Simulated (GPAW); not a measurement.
# Cu K ELNES/XANES of Al2Cu (P4/mmm) from DFT

What does one-electron theory with a core hole give for the Cu K edge of Al2Cu (P4/mmm)?

Program: GPAW 26.7.0. Level of theory: X-ray absorption from dipole matrix elements to empty bands, plane-wave PAW LDA. Results are calculated unless marked as measured.

## 1. Starting point

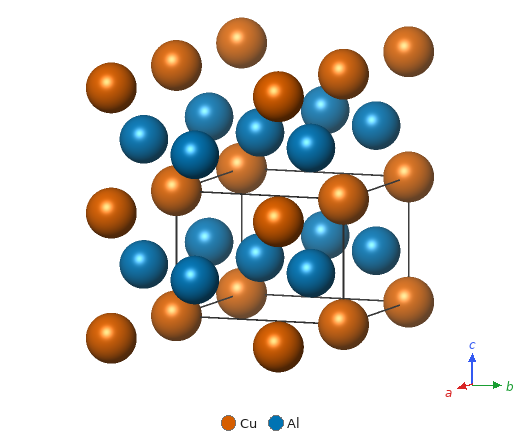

Start, viewed slightly off an axis; copper orange, aluminium blue. 2×1×2 cells are drawn. Some periodic images of atoms are drawn too.

Coordinates:

```xyz
3
Lattice="4.1052 0.0000 0.0000 0.0000 4.1052 0.0000 0.0000 0.0000 2.8913" Properties=species:S:1:pos:R:3 pbc="T T T"
Cu    0.0000    0.0000    0.0000
Al    0.0000    2.0526    1.4457
Al    2.0526    0.0000    1.4457
```

## 2. Ground state of the crystal

The ground state comes first: it tells whether the system has a gap, which decides how the excited electron is treated.

Contents of scf.py:

```python
import numpy as np
from ase import Atoms
from ase.parallel import parprint, paropen
from gpaw import GPAW, PW, FermiDirac, Mixer, MixerDif, setup_paths
from gpaw.test import gen
setup_paths.insert(0, '.')
gen('Cu', name='nch1s', xcname='LDA', corehole=(1, 0, 0), write_xml=True)
from gpaw.mpi import world
world.barrier()

atoms = Atoms('CuAl2',
    cell=[[4.105182, 0, 0],
     [0, 4.105182, 0],
     [0, 0, 2.891313]],
    scaled_positions=[[0, 0, 0],
     [0, 0.5, 0.5],
     [0.5, 0, 0.5]],
    pbc=True)
atoms.calc = calc = GPAW(legacy_gpaw=True, mode=PW(430), xc='LDA', setups={0: 'nch1s'},
    kpts={'size': (6, 6, 9), 'gamma': True}, occupations=FermiDirac(0.05),
    charge=0, mixer=Mixer(0.1, 5, 50), maxiter=150,
    convergence={'density': 0.0001}, txt='scf.txt')
energy = atoms.get_potential_energy() + calc.get_reference_energy()
ef = calc.get_fermi_level()
out = dict(energy=energy, fermi=ef, forces=atoms.get_forces().tolist())
parprint(f'all-electron energy {energy:.4f} eV, Fermi level {ef:.4f} eV')
ev = np.array([[calc.get_eigenvalues(k, s) for k in range(len(calc.get_ibz_k_points()))] for s in range(calc.get_number_of_spins())])
out['homo'], out['lumo'], out['counts'] = ev[ev < ef].max(), ev[ev > ef].min(), sorted(set((ev < ef).sum((0, 2)).tolist()))
out['filled'] = (ev[:, 0] < ef).sum(1).tolist()
import json
with paropen('out.json', 'w') as f:
    json.dump(out, f)
```

On the command line:

```sh
$ OMP_NUM_THREADS=1 mpirun -n 4 gpaw python scf.py
```

Numbers of over 12 decimals in the logs are rounded to 6 here.

What it wrote:

```text
Input parameters:
  convergence: {density: 0.0001}
  kpts: {gamma: True,
         size: (6, 6, 9)}
  maxiter: 150
  mixer: {backend: pulay,
          beta: 0.1,
          method: separate,
          nmaxold: 5,
          weight: 50}
  mode: {ecut: 430.0,
         name: pw}
  occupations: {fixmagmom: False,
                name: fermi-dirac,
                width: 0.05}
  setups: {0: nch1s}

Initialize ...

[... PAW data sets ...]

Reference energy: -58107.939667  # eV

Spin-paired calculation

[... convergence settings ...]
Symmetries present (total): 16
  [... symmetry matrices ...]

324 k-points: 6 x 6 x 9 Monkhorst-Pack grid + [1/12,1/12,0.000000]
50 k-points in the irreducible part of the Brillouin zone
       k-points in crystal coordinates                weights
   0:     0.00000000    0.00000000    0.00000000          1/324
   1:     0.00000000    0.00000000    0.11111111          2/324
   2:     0.00000000    0.00000000    0.22222222          2/324
   3:     0.00000000    0.00000000    0.33333333          2/324
   4:     0.00000000    0.00000000    0.44444444          2/324
   5:     0.16666667    0.00000000    0.00000000          4/324
   6:     0.16666667    0.00000000    0.11111111          8/324
   7:     0.16666667    0.00000000    0.22222222          8/324
   8:     0.16666667    0.00000000    0.33333333          8/324
   9:     0.16666667    0.00000000    0.44444444          8/324
          ...
  49:     0.50000000    0.50000000    0.44444444          2/324

Wave functions: Plane wave expansion
  Cutoff energy: 430.000 eV
  Number of coefficients (min, max): 964, 1009
  Pulay-stress correction: 0.000000 eV/Ang^3 (de/decut=0.000000)
  Using FFTW library
  Wavefunction extrapolation:
    Improved wavefunction reuse through dual PAW basis

Occupation numbers: Fermi-Dirac:
  width: 0.0500  # eV

Eigensolver
   Davidson(niter=2)

Densities:
  Coarse grid: 20*20*14 grid
  Fine grid: 40*40*28 grid
  Total Charge: 0.000000

Density mixing:
  Method: separate
  Backend: pulay
  Linear mixing parameter: 0.1
  old densities: 5
  Width of damping distribution: 1.1
  Damping of long wavelength oscillations: 50

[... Hamiltonian set-up ...]
Number of atoms: 3
Number of atomic orbitals: 17
Number of bands in calculation: 15
Number of valence electrons: 17
Bands to converge: occupied

... initialized

Initializing position-dependent things.

Density initialized from atomic densities
Creating initial wave functions:
  15 bands from LCAO basis set

Positions:
   0 Cu     0.000000    0.000000    0.000000    ( 0.0000,  0.0000,  0.0000)
   1 Al     0.000000    2.052591    1.445656    ( 0.0000,  0.0000,  0.0000)
   2 Al     2.052591    0.000000    1.445656    ( 0.0000,  0.0000,  0.0000)

Unit cell:
           periodic     x           y           z      points  spacing
  1. axis:    yes    4.105182    0.000000    0.000000    20     0.2053
  2. axis:    yes    0.000000    4.105182    0.000000    20     0.2053
  3. axis:    yes    0.000000    0.000000    2.891313    14     0.2065

  Lengths:   4.105182   4.105182   2.891313
  Angles:   90.000000  90.000000  90.000000

Effective grid spacing dv^(1/3) = 0.2057

iter:   1   -15.440828
iter:   2   -13.421798   -0.91  -0.98
iter:   3   -13.205274   -1.38  -1.13
iter:   4   -13.109810   -2.04  -1.25
iter:   5   -13.095209   -2.39  -1.58
iter:   6   -13.095251   -2.72  -1.90
iter:   7   -13.078507   -2.42  -2.24
iter:   8   -13.078257   -4.77  -3.00
iter:   9   -13.078242c  -5.70  -3.08
iter:  10   -13.078352c  -4.64  -3.13
iter:  11   -13.078240c  -4.96  -3.20
iter:  12   -13.078237c  -6.46  -3.64
iter:  13   -13.078234c  -7.60c -3.72
iter:  14   -13.078233c  -6.88  -4.28c
iter:  15   -13.078233c  -8.53c -4.84c

Converged after 15 iterations.

Dipole moment: (-0.000000, -0.000000, -0.000000) |e|*Ang

Energy contributions relative to reference atoms: (reference = -58107.939667)

Kinetic:         -8.367220
Potential:       +8.430127
External:        +0.000000
XC:             -13.253170
Entropy (-ST):   -0.004763
Local:           +0.114413
SIC:             +0.000000
--------------------------
Free energy:    -13.080614
Extrapolated:   -13.078233

Showing only first 2 kpts
 Kpt  Band  Eigenvalues  Occupancy
  0     6      4.09754    2.00000
  0     7      4.09754    2.00000
  0     8      6.31669    1.82207
  0     9      7.33686    0.00000

  1     6      4.47605    2.00000
  1     7      4.47605    2.00000
  1     8      6.44060    0.92423
  1     9      7.46708    0.00000

Fermi level: 6.43301

No gap
No difference between direct/indirect transitions

Forces in eV/Ang:
  0 Cu    0.00000    0.00000    0.00000
  1 Al    0.00000    0.00000    0.00000
  2 Al    0.00000    0.00000    0.00000
Scalar-relativistic atomic LDA calculation for Cu (Copper, Z=29)
Core hole in 1s state (1s occupation: 2.0)
600 radial gridpoints.
|------------------------------------------------|
|------------------------------------------------|
[... the atom generator's iteration count ...]

Energy contributions:
-------------------------
Kinetic:    +1675.285700
XC:           -64.895881
Potential:  -3262.312180
-------------------------
Total:      -1651.922361

state      eigenvalue         ekin         rmax
-----------------------------------------------
1s^2.0 :  -324.467727   418.664247        0.034
2s^2.0 :   -38.956231    78.634526        0.197
2p^6.0 :   -33.679353    76.825479        0.158
3s^2.0 :    -4.193271    17.288793        0.614
3p^6.0 :    -2.647366    15.189343        0.619
3d^10.0:    -0.195673     9.285239        0.600
4s^1.0 :    -0.178486     1.169252        2.257
4p^0.0 :    -0.028757     0.396770        3.504
-----------------------------------------------
(units: Bohr and Hartree)

Generating PAW setup
Kinetic energy of the core from tauc = 1596.294566
Cutoffs:
rc(s)=2.200
rc(p)=2.200
rc(d)=2.000
rc(vbar)=1.800
rc(comp)=2.000
rc(nct)=2.200

Kinetic energy of the core states: 1581.264061
Charge: 0.0
Core electrons: 18.0
Valence electrons: 11.0
Pseudo-core charge: 0.387458
Shape function alpha=2.500
Pseudo-electron charge 4.216968
state    eigenvalue         norm
--------------------------------
4s(1) :    -0.178486     1.057125
*s    :     0.821514
4p(0) :    -0.028757     1.001617
*p    :     0.971243
3d(10):    -0.195673     0.277238
*d    :     0.804327
--------------------------------

Diagonalizing with gridspacing h=0.050

state   all-electron     PAW
-------------------------------
4s:      -0.178486    -0.178572
4p:      -0.028757    -0.028678
3d:      -0.195673    -0.196155
*f:                    0.071609
-------------------------------
all-electron energy -58121.0179 eV, Fermi level 6.4330 eV
```

Run time: 6.1 s. Hardware: 4 MPI ranks of Arm Neoverse V2, shared host; peak memory 0.17 GiB; 24 s of CPU time.

The mesh shows no gap, so the system is treated as a metal and the core electron is put at the Fermi level (neutral cell).

## 3. Spectrum without a core hole, Cu atom 1

Without a hole the spectrum is the empty density of states of the right symmetry on the absorber, weighted by matrix elements. It needs only the small cell and serves as the baseline. The data set with a hole of occupation 0 only carries the core orbital.

The absorber has 8 Al at 2.51 Å and 2 Cu at 2.89 Å (10-fold, site symmetry 4/mmm).

Contents of xas.py:

```python
import numpy as np
from ase import Atoms
from ase.parallel import parprint, paropen
from gpaw import GPAW, PW, FermiDirac, Mixer, MixerDif, setup_paths
from gpaw.test import gen
setup_paths.insert(0, '.')
gen('Cu', name='nch1s', xcname='LDA', corehole=(1, 0, 0), write_xml=True)
from gpaw.mpi import world
world.barrier()

atoms = Atoms('CuAl2',
    cell=[[4.105182, 0, 0],
     [0, 4.105182, 0],
     [0, 0, 2.891313]],
    scaled_positions=[[0, 0, 0],
     [0, 0.5, 0.5],
     [0.5, 0, 0.5]],
    pbc=True)
atoms.calc = calc = GPAW(legacy_gpaw=True, mode=PW(430), xc='LDA', setups={0: 'nch1s'},
    kpts={'size': (8, 8, 12), 'gamma': True}, occupations=FermiDirac(0.1),
    charge=0, mixer=Mixer(0.1, 5, 50), maxiter=150,
    convergence={'density': 0.0001}, txt='scf.txt')
energy = atoms.get_potential_energy() + calc.get_reference_energy()
ef = calc.get_fermi_level()
out = dict(energy=energy, fermi=ef, forces=atoms.get_forces().tolist())
parprint(f'all-electron energy {energy:.4f} eV, Fermi level {ef:.4f} eV')
ev = np.array([[calc.get_eigenvalues(k, s) for k in range(len(calc.get_ibz_k_points()))] for s in range(calc.get_number_of_spins())])
out['homo'], out['lumo'], out['counts'] = ev[ev < ef].max(), ev[ev > ef].min(), sorted(set((ev < ef).sum((0, 2)).tolist()))
out['filled'] = (ev[:, 0] < ef).sum(1).tolist()

from ase.units import Ha
from gpaw.xas import dipole_matrix_elements
nb = int(calc.get_number_of_electrons() / 2) + 32
top = nb
nscf = calc.fixed_density(kpts={'size': (5, 5, 6), 'gamma': True},
    convergence={'eigenstates': 1.0}, txt='nscf.txt')
nscf.diagonalize_full_hamiltonian(nbands=nb)
cell = atoms.cell.array
ops = [cell.T @ U.T @ np.linalg.inv(cell.T) for U in nscf.wfs.kd.symmetry.op_scc]
E = np.arange(-25, 34, 0.1)
fwhm = np.interp(E, [4, 25], [1.55, 3.5])
Y, X, zero, highest = 0, 0, 1e9, 1e9
for spin in range(nscf.get_number_of_spins()):
    wfs = nscf.wfs
    A = dipole_matrix_elements(wfs.setups[0])
    eps = np.zeros((wfs.kd.nibzkpts, nb))
    d = np.zeros((3, A.shape[1], wfs.kd.nibzkpts, nb), complex)
    for kpt in wfs.kpt_u:
        if kpt.s == spin and 0 in kpt.P_ani:
            eps[kpt.k] = kpt.eps_n * Ha
            d[:, :, kpt.k] = (kpt.weight * wfs.nspins / 2) ** 0.5 * np.inner(A, kpt.P_ani[0])
    world.sum(eps)
    world.sum(d)
    T = np.einsum('amkn,bmkn->abkn', d, d.conj()).real
    T = sum(np.einsum('ai,ijkn,bj->abkn', R, T, R) for R in ops) / len(ops)
    empty = eps > ef
    zero, highest = min(zero, eps[empty].min()), min(highest, eps[:, top - 1].min())
    lines = [(eps, T, empty)] if spin == 0 else lines + [(eps, T, empty)]
for eps, T, empty in lines:
    f = np.einsum('aakn->akn', T).reshape(3, -1)
    x = eps.ravel() - zero
    w = np.interp(x, E, fwhm) / 2.35482
    g = np.exp(-0.5 * ((E[:, None] - x) / w) ** 2) / (w * (2 * np.pi) ** 0.5)
    Y = Y + (f * empty.ravel()) @ g.T
    X = X + (f * ~empty.ravel()) @ g.T
out.update(E=E.round(2).tolist(), xas=Y.tolist(), xes=X.tolist(), zero=zero, valid=highest - zero, nk=len(eps), nb=nb)
for i in range(0, len(E), 10):
    parprint(f'{E[i]:7.2f}', *(f'{v:10.3e}' for v in Y[:, i]))
import json
with paropen('out.json', 'w') as f:
    json.dump(out, f)
```

On the command line:

```sh
$ OMP_NUM_THREADS=1 mpirun -n 4 gpaw python xas.py
```

What it wrote:

```text
Input parameters:
  convergence: {density: 0.0001}
  kpts: {gamma: True,
         size: (8, 8, 12)}
  maxiter: 150
  mixer: {backend: pulay,
          beta: 0.1,
          method: separate,
          nmaxold: 5,
          weight: 50}
  mode: {ecut: 430.0,
         name: pw}
  occupations: {fixmagmom: False,
                name: fermi-dirac,
                width: 0.1}
  setups: {0: nch1s}

Initialize ...

[...]
*d    :     0.804327
--------------------------------

Diagonalizing with gridspacing h=0.050

state   all-electron     PAW
-------------------------------
4s:      -0.178486    -0.178572
4p:      -0.028757    -0.028678
3d:      -0.195673    -0.196155
*f:                    0.071609
-------------------------------
all-electron energy -58121.0116 eV, Fermi level 6.4218 eV
[...]
32.00  1.330e-07  1.330e-07  1.382e-07
  33.00  1.059e-07  1.059e-07  1.266e-07
[key lines of the parts left out:]
Converged after 17 iterations.
Dipole moment: (-0.000000, -0.000000, -0.000000) |e|*Ang
Free energy:    -13.085370
Fermi level: 6.42184
```

The job ended after 22 s (4 MPI ranks; peak memory 0.3 GiB).

The Cu K spectrum, Cu atom 1, no core hole (energy from the lowest empty level; intensity scaled to a mean of 1 over the first 20 eV; polarised curves are means over the symmetry-equivalent atoms):

```tsv
E (eV)	isotropic	ε ⊥ c	ε ∥ c
-2.0	0.00	0.00	0.00
-0.5	0.13	0.14	0.10
1.0	0.56	0.62	0.43
2.5	0.70	0.63	0.85
4.0	0.98	0.89	1.17
5.5	0.77	0.76	0.78
7.0	1.08	0.90	1.43
8.5	1.00	0.98	1.02
10.0	0.79	0.82	0.72
11.5	1.00	1.00	0.99
13.0	1.16	1.23	1.01
14.5	1.12	1.11	1.15
16.0	1.20	1.22	1.15
17.5	1.24	1.32	1.08
19.0	1.45	1.44	1.46
20.5	1.56	1.50	1.68
22.0	1.52	1.47	1.63
23.5	1.81	1.77	1.90
25.0	2.00	2.00	1.99
26.5	1.82	1.90	1.68
28.0	1.56	1.66	1.37
29.5	1.32	1.38	1.19
```

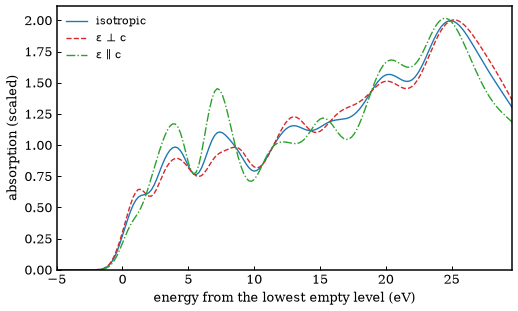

The Cu K edge, Cu atom 1, no core hole: main maxima at 13.0, 20.2 and 25.0 eV.

Main maxima below 29 eV (height): 4.0 eV (0.98), 7.4 eV (1.11), 13.0 eV (1.16), 20.2 eV (1.57) and 25.0 eV (2.00). A K edge sees empty p states on the absorber.

The same matrix elements for filled bands give the Cu K emission of Cu atom 1 (ground-state approximation; energy from the lowest empty level, largest value 1):

```tsv
E (eV)	emission
-24.0	0.00
-22.5	0.00
-21.0	0.00
-19.5	0.00
-18.0	0.00
-16.5	0.00
-15.0	0.00
-13.5	0.00
-12.0	0.00
-10.5	0.01
-9.0	0.10
-7.5	0.34
-6.0	0.60
-4.5	0.67
-3.0	0.80
-1.5	0.99
0.0	0.36
1.5	0.00
3.0	0.00
```

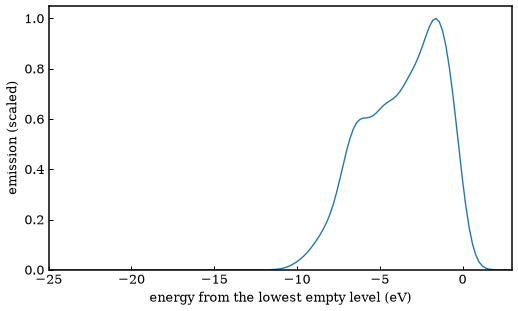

X-ray emission from the filled bands.

Emission maxima: -1.6 eV (1.00).

## 4. Reference energy of the supercell

The photon energy needs a difference of total energies, so the cell and mesh of the coming hole run are first run without a hole.

scf.py, as its differences from that of step 2:

```diff
@@ -10,12 +10,33 @@
 
-atoms = Atoms('CuAl2',
-    cell=[[4.105182, 0, 0],
-     [0, 4.105182, 0],
-     [0, 0, 2.891313]],
+atoms = Atoms('Cu8Al16',
+    cell=[[4.105182, 4.105182, 5.782626],
+     [-4.105182, 4.105182, -5.782626],
+     [-4.105182, -4.105182, 5.782626]],
     scaled_positions=[[0, 0, 0],
      [0, 0.5, 0.5],
-     [0.5, 0, 0.5]],
+     [0.25, 0, 0.25],
+     [0.5, 0.5, 0],
+     [0.25, 0.5, 0.75],
+     [0.5, 0, 0.5],
+     [0.75, 0.5, 0.25],
+     [0.75, 0, 0.75],
+     [0.375, 0.25, 0.125],
+     [0.375, 0.75, 0.625],
+     [0.625, 0.25, 0.375],
+     [0.875, 0.75, 0.125],
+     [0.625, 0.75, 0.875],
+     [0.875, 0.25, 0.625],
+     [0.125, 0.75, 0.375],
+     [0.125, 0.25, 0.875],
+     [0.125, 0.75, 0.875],
+     [0.125, 0.25, 0.375],
+     [0.375, 0.75, 0.125],
+     [0.625, 0.25, 0.875],
+     [0.375, 0.25, 0.625],
+     [0.625, 0.75, 0.375],
+     [0.875, 0.25, 0.125],
+     [0.875, 0.75, 0.625]],
     pbc=True)
 atoms.calc = calc = GPAW(legacy_gpaw=True, mode=PW(430), xc='LDA', setups={0: 'nch1s'},
-    kpts={'size': (6, 6, 9), 'gamma': True}, occupations=FermiDirac(0.05),
+    kpts={'size': (3, 3, 3), 'gamma': True}, occupations=FermiDirac(0.1),
     charge=0, mixer=Mixer(0.1, 5, 50), maxiter=150,
```

On the command line:

```sh
$ OMP_NUM_THREADS=1 mpirun -n 4 gpaw python scf.py
```

What it wrote:

```text
Input parameters:
  convergence: {density: 0.0001}
  kpts: {gamma: True,
         size: (3, 3, 3)}
  maxiter: 150
  mixer: {backend: pulay,
          beta: 0.1,
          method: separate,
          nmaxold: 5,
          weight: 50}
  mode: {ecut: 430.0,
         name: pw}
  occupations: {fixmagmom: False,
                name: fermi-dirac,
                width: 0.1}
  setups: {0: nch1s}

Initialize ...

[...]
*s    :     0.821514
4p(0) :    -0.028757     1.001617
*p    :     0.971243
3d(10):    -0.195673     0.277238
*d    :     0.804327
--------------------------------

Diagonalizing with gridspacing h=0.050

state   all-electron     PAW
-------------------------------
4s:      -0.178486    -0.178572
4p:      -0.028757    -0.028678
3d:      -0.195673    -0.196155
*f:                    0.071609
-------------------------------
all-electron energy -464967.9694 eV, Fermi level 6.4455 eV
[key lines of the parts left out:]
Converged after 15 iterations.
Dipole moment: (-0.000000, 0.000000, -0.000000) |e|*Ang
Free energy:   -104.562601
Fermi level: 6.44555
```

Elapsed: 37 s, on 4 MPI ranks; peak memory 0.31 GiB.

Reference energy: -464967.969 eV with the cores included.

(Continued in part 2 of 2.)

[Banner, clock and machine lines of the logs are left out without a mark of their own.]

[Logs are printed without paths, hosts, clocks, repeated set-up lines and the standing remarks that a program may print on its own settings, such as how far it seeks lower states.]

[Hosts, paths, dates, database ids (printed as entryN), source tags and the programs' standing remarks are cut or masked in the printed files.]

[Lists of maxima count a maximum above −3 eV only where it reaches 4 % of the highest in the window and stands out from its surroundings by 2 % of it (1.5 % where it reaches 55 %); shoulders and weaker maxima are passed over, and of the rest the first, up to two pre-edge ones and the few strongest are named.]
